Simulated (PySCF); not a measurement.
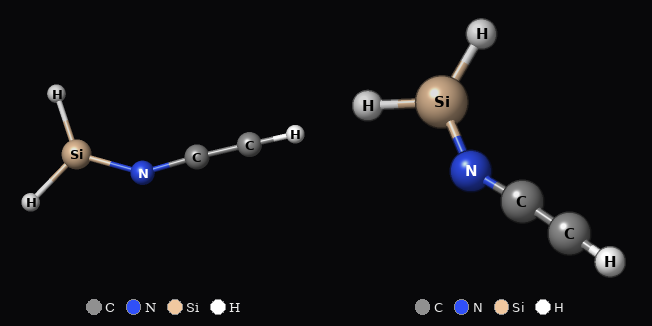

Simulated data, not a measurement (program: PySCF).

The same structure drawn twice, from different directions.

> Count the atoms of each element.

C₂H₃NSi, 7 atoms: 2 carbon, 3 hydrogen, 1 nitrogen and 1 silicon.

> Give the symmetry (Schoenflies symbol).

Cs.

> How many bonds of each kind are drawn?

2 Si–H, 1 C–C, 1 C–N, 1 C–H, 1 N–Si. Sticks follow a distance rule.

> How many sets of symmetry-equivalent atoms are there?

7: 1 C, 1 C, 1 N, 1 Si, 1 H, 1 H, 1 H.

The PySCF run behind this (7 atoms in its input) took 2.6 min of wall time on 2 threads of AMD EPYC 7B13. The host was shared, so the time is rough.
